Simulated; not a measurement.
## AlNH4ClF: molecular dynamics (part 1 of 3)

System: AlNH4ClF.
Method: RKS B3LYP/def2-SVP.

It belongs to a series of runs on one base structure; here: dynamics from the highest image of the converged band.

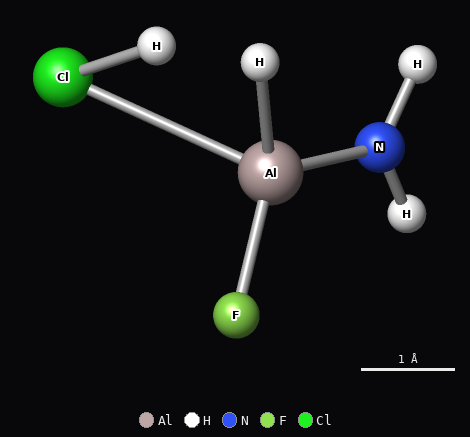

*The input geometry (ball-and-stick view, seen at a tilt). Sticks mark near contacts.*

Bond lengths as drawn: Al–Cl 2.49 Å, Al–F 1.67 Å, Al–H 1.66 Å, Al–N 1.76 Å, Cl–H 1.45 Å and H–N 1.01 to 1.02 Å.

**Input file**
```yaml
crystal:
  periodic: [false, false, false]
  atoms:
    - { symbol: Al, position_ang: [0.078761, 0.313093, -0.02889] }
    - { symbol: H, position_ang: [0.074532, -0.355136, 1.490351] }
    - { symbol: "N", position_ang: [1.49707, -0.017044, -1.022574] }
    - { symbol: H, position_ang: [2.398102, -0.333711, -0.679593] }
    - { symbol: H, position_ang: [1.548989, 0.178725, -2.017641] }
    - { symbol: F, position_ang: [-1.426634, 0.52503, -0.712097] }
    - { symbol: Cl, position_ang: [0.265959, 2.242389, 1.526389] }
    - { symbol: H, position_ang: [0.165621, 0.827055, 1.847055] }
basis:
  gaussian: { orbitals: def2-SVP }
hamiltonian:
  xc: b3lyp
md:
  timestep: 0.5
  n_steps: 200
  ensemble: nve
  temperature: 300.0
  initial_velocities: maxwell_boltzmann
  seed: 6492
```

Launched with:
```bash
dft run input.yaml --threads 2 --pin off --max-ram 3072MiB --backend cpu --events-out ev --progress --plain --runs-dir out
```

**The program's output**
```
Engine: dft, x86_64-unknown-linux-gnu
Functional definition: B3LYP
  parameter a0 = 0.2
  parameter ax = 0.72
  parameter ac = 0.81
  exchange = (1 - a0 - ax)*slater_x + ax*b88_x + a0*exact_x
  correlation = (1 - ac)*vwn_rpa_c + ac*lyp_c
853 factors; integrals over basis functions are off by at most 5.1e-4 eV
mean field evaluation 1: about -23377.6470 eV, gradient 6.7e1 eV
mean field evaluation 2: about -23358.1972 eV, gradient 1.1e2 eV
mean field evaluation 4: about -23386.0963 eV, gradient 6.3e0 eV
mean field evaluation 8: about -23386.1725 eV, gradient 5.8e-2 eV
mean field -23386.17246762 eV, -859.4259864680 hartree, gradient 3.0e-5 eV, S^2 0.000000; 0 other end points of the search recorded, 0 dependent functions left out
the calculation of the forces begins
reference -23386.17271368 eV, -859.4259955104 hartree; 25, 25 occupied and 59, 59 virtual orbitals, 853 factors
md step     0: t =     0.00 fs  T =   300.0 K  F+E_penalty+E_count = -23386.17246762 eV  E_kin = 0.232668 eV  conserved = -23385.93979962 eV  (25 SCF iters)
these checks for a lower state are left out or cut short: starts, cluster_reference, orbital_swaps, neighbouring_geometries, increment
853 factors; integrals over basis functions are off by at most 5.1e-4 eV
mean field evaluation 16: about -23386.1588 eV, gradient 6.9e-1 eV
mean field -23386.17046387 eV, -859.4259128315 hartree, gradient 6.1e-6 eV, S^2 0.000000; 0 other end points of the search recorded, 0 dependent functions left out
the calculation of the forces begins
reference -23386.17071029 eV, -859.4259218874 hartree; 25, 25 occupied and 59, 59 virtual orbitals, 853 factors
md step     1: t =     0.50 fs  T =   297.4 K  F+E_penalty+E_count = -23386.17046387 eV  E_kin = 0.230678 eV  conserved = -23385.93978570 eV  (30 SCF iters)
[... from here on the SCF iterations and repeated set-up lines of each step are left out, up to the last step ...]
md step     2: t =     1.00 fs  T =   290.0 K  F+E_penalty+E_count = -23386.16463197 eV  E_kin = 0.224880 eV  conserved = -23385.93975238 eV  (29 SCF iters)
md step     3: t =     1.50 fs  T =   278.2 K  F+E_penalty+E_count = -23386.15548864 eV  E_kin = 0.215784 eV  conserved = -23385.93970419 eV  (25 SCF iters)
md step     4: t =     2.00 fs  T =   263.2 K  F+E_penalty+E_count = -23386.14379085 eV  E_kin = 0.204144 eV  conserved = -23385.93964661 eV  (24 SCF iters)
md step     5: t =     2.50 fs  T =   246.1 K  F+E_penalty+E_count = -23386.13044350 eV  E_kin = 0.190857 eV  conserved = -23385.93958634 eV  (23 SCF iters)
md step     6: t =     3.00 fs  T =   228.0 K  F+E_penalty+E_count = -23386.11639537 eV  E_kin = 0.176866 eV  conserved = -23385.93952946 eV  (24 SCF iters)
md step     7: t =     3.50 fs  T =   210.3 K  F+E_penalty+E_count = -23386.10254282 eV  E_kin = 0.163062 eV  conserved = -23385.93948078 eV  (24 SCF iters)
md step     8: t =     4.00 fs  T =   193.7 K  F+E_penalty+E_count = -23386.08965280 eV  E_kin = 0.150209 eV  conserved = -23385.93944345 eV  (23 SCF iters)
md step     9: t =     4.50 fs  T =   179.1 K  F+E_penalty+E_count = -23386.07831239 eV  E_kin = 0.138893 eV  conserved = -23385.93941891 eV  (24 SCF iters)
md step    10: t =     5.00 fs  T =   167.0 K  F+E_penalty+E_count = -23386.06890543 eV  E_kin = 0.129498 eV  conserved = -23385.93940723 eV  (23 SCF iters)
md step    11: t =     5.50 fs  T =   157.6 K  F+E_penalty+E_count = -23386.06161116 eV  E_kin = 0.122204 eV  conserved = -23385.93940750 eV  (24 SCF iters)
md step    12: t =     6.00 fs  T =   150.9 K  F+E_penalty+E_count = -23386.05641794 eV  E_kin = 0.116999 eV  conserved = -23385.93941869 eV  (23 SCF iters)
md step    13: t =     6.50 fs  T =   146.6 K  F+E_penalty+E_count = -23386.05314322 eV  E_kin = 0.113704 eV  conserved = -23385.93943881 eV  (23 SCF iters)
md step    14: t =     7.00 fs  T =   144.4 K  F+E_penalty+E_count = -23386.05146050 eV  E_kin = 0.111994 eV  conserved = -23385.93946611 eV  (25 SCF iters)
md step    15: t =     7.50 fs  T =   143.7 K  F+E_penalty+E_count = -23386.05093025 eV  E_kin = 0.111432 eV  conserved = -23385.93949803 eV  (24 SCF iters)
md step    16: t =     8.00 fs  T =   143.8 K  F+E_penalty+E_count = -23386.05104207 eV  E_kin = 0.111511 eV  conserved = -23385.93953093 eV  (25 SCF iters)
md step    17: t =     8.50 fs  T =   144.0 K  F+E_penalty+E_count = -23386.05127104 eV  E_kin = 0.111710 eV  conserved = -23385.93956105 eV  (25 SCF iters)
md step    18: t =     9.00 fs  T =   143.8 K  F+E_penalty+E_count = -23386.05114323 eV  E_kin = 0.111559 eV  conserved = -23385.93958392 eV  (24 SCF iters)
md step    19: t =     9.50 fs  T =   142.7 K  F+E_penalty+E_count = -23386.05030513 eV  E_kin = 0.110710 eV  conserved = -23385.93959563 eV  (25 SCF iters)
md step    20: t =    10.00 fs  T =   140.5 K  F+E_penalty+E_count = -23386.04858178 eV  E_kin = 0.108988 eV  conserved = -23385.93959406 eV  (27 SCF iters)
md step    21: t =    10.50 fs  T =   137.2 K  F+E_penalty+E_count = -23386.04601007 eV  E_kin = 0.106431 eV  conserved = -23385.93957918 eV  (25 SCF iters)
md step    22: t =    11.00 fs  T =   133.2 K  F+E_penalty+E_count = -23386.04283931 eV  E_kin = 0.103286 eV  conserved = -23385.93955297 eV  (24 SCF iters)
md step    23: t =    11.50 fs  T =   128.9 K  F+E_penalty+E_count = -23386.03949808 eV  E_kin = 0.099979 eV  conserved = -23385.93951913 eV  (25 SCF iters)
md step    24: t =    12.00 fs  T =   125.1 K  F+E_penalty+E_count = -23386.03653315 eV  E_kin = 0.097050 eV  conserved = -23385.93948270 eV  (24 SCF iters)
md step    25: t =    12.50 fs  T =   122.6 K  F+E_penalty+E_count = -23386.03453040 eV  E_kin = 0.095081 eV  conserved = -23385.93944894 eV  (24 SCF iters)
md step    26: t =    13.00 fs  T =   122.0 K  F+E_penalty+E_count = -23386.03403111 eV  E_kin = 0.094609 eV  conserved = -23385.93942233 eV  (24 SCF iters)
md step    27: t =    13.50 fs  T =   123.8 K  F+E_penalty+E_count = -23386.03545685 eV  E_kin = 0.096050 eV  conserved = -23385.93940701 eV  (23 SCF iters)
md step    28: t =    14.00 fs  T =   128.5 K  F+E_penalty+E_count = -23386.03904897 eV  E_kin = 0.099644 eV  conserved = -23385.93940523 eV  (23 SCF iters)
md step    29: t =    14.50 fs  T =   135.9 K  F+E_penalty+E_count = -23386.04483236 eV  E_kin = 0.105415 eV  conserved = -23385.93941780 eV  (24 SCF iters)
md step    30: t =    15.00 fs  T =   145.9 K  F+E_penalty+E_count = -23386.05260305 eV  E_kin = 0.113159 eV  conserved = -23385.93944404 eV  (23 SCF iters)
md step    31: t =    15.50 fs  T =   157.9 K  F+E_penalty+E_count = -23386.06193935 eV  E_kin = 0.122457 eV  conserved = -23385.93948193 eV  (24 SCF iters)
md step    32: t =    16.00 fs  T =   171.1 K  F+E_penalty+E_count = -23386.07223379 eV  E_kin = 0.132706 eV  conserved = -23385.93952808 eV  (25 SCF iters)
md step    33: t =    16.50 fs  T =   184.6 K  F+E_penalty+E_count = -23386.08274466 eV  E_kin = 0.143166 eV  conserved = -23385.93957882 eV  (24 SCF iters)
md step    34: t =    17.00 fs  T =   197.3 K  F+E_penalty+E_count = -23386.09266055 eV  E_kin = 0.153032 eV  conserved = -23385.93962857 eV  (25 SCF iters)
md step    35: t =    17.50 fs  T =   208.2 K  F+E_penalty+E_count = -23386.10118134 eV  E_kin = 0.161509 eV  conserved = -23385.93967238 eV  (24 SCF iters)
md step    36: t =    18.00 fs  T =   216.5 K  F+E_penalty+E_count = -23386.10760137 eV  E_kin = 0.167896 eV  conserved = -23385.93970516 eV  (25 SCF iters)
md step    37: t =    18.50 fs  T =   221.3 K  F+E_penalty+E_count = -23386.11138938 eV  E_kin = 0.171666 eV  conserved = -23385.93972297 eV  (24 SCF iters)
md step    38: t =    19.00 fs  T =   222.5 K  F+E_penalty+E_count = -23386.11225004 eV  E_kin = 0.172526 eV  conserved = -23385.93972395 eV  (24 SCF iters)
md step    39: t =    19.50 fs  T =   219.8 K  F+E_penalty+E_count = -23386.11015451 eV  E_kin = 0.170446 eV  conserved = -23385.93970862 eV  (24 SCF iters)
md step    40: t =    20.00 fs  T =   213.6 K  F+E_penalty+E_count = -23386.10533431 eV  E_kin = 0.165655 eV  conserved = -23385.93967973 eV  (24 SCF iters)
md step    41: t =    20.50 fs  T =   204.5 K  F+E_penalty+E_count = -23386.09823930 eV  E_kin = 0.158598 eV  conserved = -23385.93964147 eV  (25 SCF iters)
md step    42: t =    21.00 fs  T =   193.2 K  F+E_penalty+E_count = -23386.08947070 eV  E_kin = 0.149872 eV  conserved = -23385.93959887 eV  (24 SCF iters)
md step    43: t =    21.50 fs  T =   180.7 K  F+E_penalty+E_count = -23386.07970215 eV  E_kin = 0.140145 eV  conserved = -23385.93955668 eV  (26 SCF iters)
md step    44: t =    22.00 fs  T =   167.7 K  F+E_penalty+E_count = -23386.06960504 eV  E_kin = 0.130086 eV  conserved = -23385.93951876 eV  (25 SCF iters)
md step    45: t =    22.50 fs  T =   155.1 K  F+E_penalty+E_count = -23386.05978836 eV  E_kin = 0.120301 eV  conserved = -23385.93948710 eV  (24 SCF iters)
md step    46: t =    23.00 fs  T =   143.5 K  F+E_penalty+E_count = -23386.05076108 eV  E_kin = 0.111298 eV  conserved = -23385.93946302 eV  (23 SCF iters)
md step    47: t =    23.50 fs  T =   133.4 K  F+E_penalty+E_count = -23386.04291201 eV  E_kin = 0.103465 eV  conserved = -23385.93944688 eV  (23 SCF iters)
md step    48: t =    24.00 fs  T =   125.2 K  F+E_penalty+E_count = -23386.03650335 eV  E_kin = 0.097065 eV  conserved = -23385.93943876 eV  (24 SCF iters)
md step    49: t =    24.50 fs  T =   118.9 K  F+E_penalty+E_count = -23386.03166857 eV  E_kin = 0.092230 eV  conserved = -23385.93943889 eV  (23 SCF iters)
md step    50: t =    25.00 fs  T =   114.7 K  F+E_penalty+E_count = -23386.02840902 eV  E_kin = 0.088961 eV  conserved = -23385.93944763 eV  (24 SCF iters)
md step    51: t =    25.50 fs  T =   112.3 K  F+E_penalty+E_count = -23386.02658897 eV  E_kin = 0.087124 eV  conserved = -23385.93946511 eV  (24 SCF iters)
md step    52: t =    26.00 fs  T =   111.5 K  F+E_penalty+E_count = -23386.02593535 eV  E_kin = 0.086445 eV  conserved = -23385.93949043 eV  (24 SCF iters)
md step    53: t =    26.50 fs  T =   111.6 K  F+E_penalty+E_count = -23386.02605300 eV  E_kin = 0.086532 eV  conserved = -23385.93952127 eV  (24 SCF iters)
md step    54: t =    27.00 fs  T =   112.1 K  F+E_penalty+E_count = -23386.02646382 eV  E_kin = 0.086910 eV  conserved = -23385.93955347 eV  (23 SCF iters)
md step    55: t =    27.50 fs  T =   112.3 K  F+E_penalty+E_count = -23386.02667288 eV  E_kin = 0.087091 eV  conserved = -23385.93958163 eV  (23 SCF iters)
md step    56: t =    28.00 fs  T =   111.7 K  F+E_penalty+E_count = -23386.02625324 eV  E_kin = 0.086653 eV  conserved = -23385.93960015 eV  (24 SCF iters)
md step    57: t =    28.50 fs  T =   110.0 K  F+E_penalty+E_count = -23386.02493319 eV  E_kin = 0.085329 eV  conserved = -23385.93960454 eV  (23 SCF iters)
md step    58: t =    29.00 fs  T =   107.1 K  F+E_penalty+E_count = -23386.02266565 eV  E_kin = 0.083073 eV  conserved = -23385.93959256 eV  (23 SCF iters)
md step    59: t =    29.50 fs  T =   103.3 K  F+E_penalty+E_count = -23386.01966170 eV  E_kin = 0.080097 eV  conserved = -23385.93956484 eV  (23 SCF iters)
md step    60: t =    30.00 fs  T =    99.1 K  F+E_penalty+E_count = -23386.01637814 eV  E_kin = 0.076853 eV  conserved = -23385.93952500 eV  (24 SCF iters)
md step    61: t =    30.50 fs  T =    95.4 K  F+E_penalty+E_count = -23386.01345800 eV  E_kin = 0.073979 eV  conserved = -23385.93947923 eV  (23 SCF iters)
md step    62: t =    31.00 fs  T =    93.1 K  F+E_penalty+E_count = -23386.01163235 eV  E_kin = 0.072197 eV  conserved = -23385.93943503 eV  (23 SCF iters)
md step    63: t =    31.50 fs  T =    93.1 K  F+E_penalty+E_count = -23386.01160091 eV  E_kin = 0.072201 eV  conserved = -23385.93940024 eV  (25 SCF iters)
md step    64: t =    32.00 fs  T =    96.1 K  F+E_penalty+E_count = -23386.01391103 eV  E_kin = 0.074530 eV  conserved = -23385.93938112 eV  (25 SCF iters)
md step    65: t =    32.50 fs  T =   102.5 K  F+E_penalty+E_count = -23386.01885878 eV  E_kin = 0.079477 eV  conserved = -23385.93938175 eV  (27 SCF iters)
md step    66: t =    33.00 fs  T =   112.2 K  F+E_penalty+E_count = -23386.02642797 eV  E_kin = 0.087025 eV  conserved = -23385.93940290 eV  (24 SCF iters)
md step    67: t =    33.50 fs  T =   124.9 K  F+E_penalty+E_count = -23386.03627836 eV  E_kin = 0.096836 eV  conserved = -23385.93944207 eV  (24 SCF iters)
md step    68: t =    34.00 fs  T =   139.6 K  F+E_penalty+E_count = -23386.04778327 eV  E_kin = 0.108289 eV  conserved = -23385.93949460 eV  (25 SCF iters)
md step    69: t =    34.50 fs  T =   155.4 K  F+E_penalty+E_count = -23386.06010602 eV  E_kin = 0.120552 eV  conserved = -23385.93955361 eV  (24 SCF iters)
md step    70: t =    35.00 fs  T =   171.1 K  F+E_penalty+E_count = -23386.07230504 eV  E_kin = 0.132693 eV  conserved = -23385.93961168 eV  (25 SCF iters)
md step    71: t =    35.50 fs  T =   185.4 K  F+E_penalty+E_count = -23386.08345026 eV  E_kin = 0.143789 eV  conserved = -23385.93966149 eV  (24 SCF iters)
md step    72: t =    36.00 fs  T =   197.3 K  F+E_penalty+E_count = -23386.09273863 eV  E_kin = 0.153042 eV  conserved = -23385.93969675 eV  (29 SCF iters)
md step    73: t =    36.50 fs  T =   206.2 K  F+E_penalty+E_count = -23386.09959471 eV  E_kin = 0.159882 eV  conserved = -23385.93971279 eV  (29 SCF iters)
md step    74: t =    37.00 fs  T =   211.5 K  F+E_penalty+E_count = -23386.10374313 eV  E_kin = 0.164035 eV  conserved = -23385.93970783 eV  (29 SCF iters)
md step    75: t =    37.50 fs  T =   213.5 K  F+E_penalty+E_count = -23386.10523794 eV  E_kin = 0.165555 eV  conserved = -23385.93968340 eV  (29 SCF iters)
md step    76: t =    38.00 fs  T =   212.5 K  F+E_penalty+E_count = -23386.10443968 eV  E_kin = 0.164795 eV  conserved = -23385.93964458 eV  (24 SCF iters)
md step    77: t =    38.50 fs  T =   209.3 K  F+E_penalty+E_count = -23386.10193848 eV  E_kin = 0.162340 eV  conserved = -23385.93959863 eV  (25 SCF iters)
md step    78: t =    39.00 fs  T =   204.9 K  F+E_penalty+E_count = -23386.09843854 eV  E_kin = 0.158884 eV  conserved = -23385.93955414 eV  (24 SCF iters)
md step    79: t =    39.50 fs  T =   200.0 K  F+E_penalty+E_count = -23386.09462645 eV  E_kin = 0.155108 eV  conserved = -23385.93951827 eV  (24 SCF iters)
md step    80: t =    40.00 fs  T =   195.4 K  F+E_penalty+E_count = -23386.09105824 eV  E_kin = 0.151563 eV  conserved = -23385.93949548 eV  (25 SCF iters)
md step    81: t =    40.50 fs  T =   191.6 K  F+E_penalty+E_count = -23386.08809069 eV  E_kin = 0.148605 eV  conserved = -23385.93948617 eV  (24 SCF iters)
md step    82: t =    41.00 fs  T =   188.7 K  F+E_penalty+E_count = -23386.08587294 eV  E_kin = 0.146386 eV  conserved = -23385.93948729 eV  (24 SCF iters)
md step    83: t =    41.50 fs  T =   186.8 K  F+E_penalty+E_count = -23386.08439244 eV  E_kin = 0.144899 eV  conserved = -23385.93949363 eV  (24 SCF iters)
md step    84: t =    42.00 fs  T =   185.7 K  F+E_penalty+E_count = -23386.08355494 eV  E_kin = 0.144055 eV  conserved = -23385.93949975 eV  (25 SCF iters)
md step    85: t =    42.50 fs  T =   185.4 K  F+E_penalty+E_count = -23386.08326854 eV  E_kin = 0.143767 eV  conserved = -23385.93950180 eV  (24 SCF iters)
md step    86: t =    43.00 fs  T =   185.7 K  F+E_penalty+E_count = -23386.08350370 eV  E_kin = 0.144005 eV  conserved = -23385.93949841 eV  (25 SCF iters)
md step    87: t =    43.50 fs  T =   186.7 K  F+E_penalty+E_count = -23386.08431327 eV  E_kin = 0.144822 eV  conserved = -23385.93949159 eV  (29 SCF iters)
md step    88: t =    44.00 fs  T =   188.7 K  F+E_penalty+E_count = -23386.08580724 eV  E_kin = 0.146322 eV  conserved = -23385.93948476 eV  (25 SCF iters)
md step    89: t =    44.50 fs  T =   191.6 K  F+E_penalty+E_count = -23386.08809819 eV  E_kin = 0.148616 eV  conserved = -23385.93948230 eV  (25 SCF iters)
```

The B3LYP/def2-SVP dynamics run behind this (8 atoms in its input) needed 4.3 min of wall time on 2 threads of Intel Xeon Platinum 8488C (Sapphire Rapids), with a peak memory of 0.18 GiB. The host was shared with other jobs. The program was a development build.
